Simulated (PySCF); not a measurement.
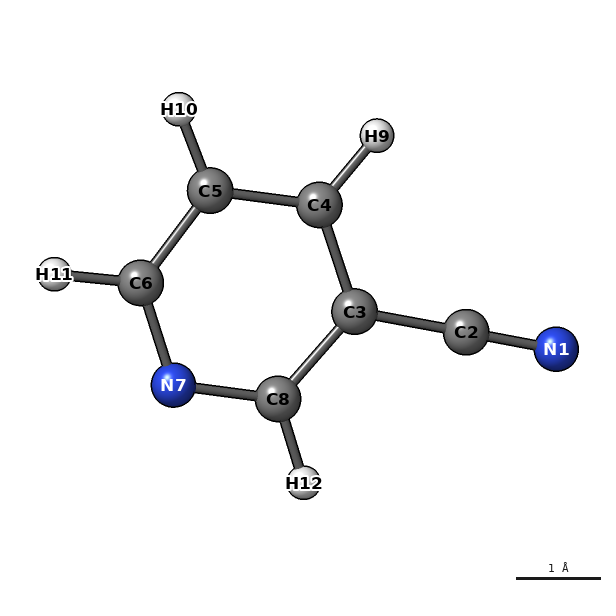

The view is orthographic, and the bar gives the scale. The geometry was computed by an optimisation with PBE0-D3(BJ)/def2-TZVP. No frequency run is at hand to confirm it as a minimum.

Reconstruct the coordinates (Å) as seen: x to the right, y up, z towards the viewer, origin at the mean of the atomic positions.

```xyz
12
C6H4N2
N    3.27  -0.73  -1.04
C    2.18  -0.53  -0.70
C    0.84  -0.28  -0.28
C    0.42   1.00   0.06
C   -0.89   1.17   0.46
C   -1.73   0.06   0.49
N   -1.33  -1.16   0.16
C   -0.08  -1.33  -0.22
H    1.11   1.83   0.02
H   -1.27   2.15   0.73
H   -2.76   0.17   0.80
H    0.23  -2.34  -0.48
```

Run time: the PBE0-D3(BJ)/def2-TZVP geometry optimisation behind this (12 atoms in its input) needed 3.6 min on one thread of AMD EPYC 7R43, with a peak memory of 1.3 GiB. The host was shared, so the time is rough.
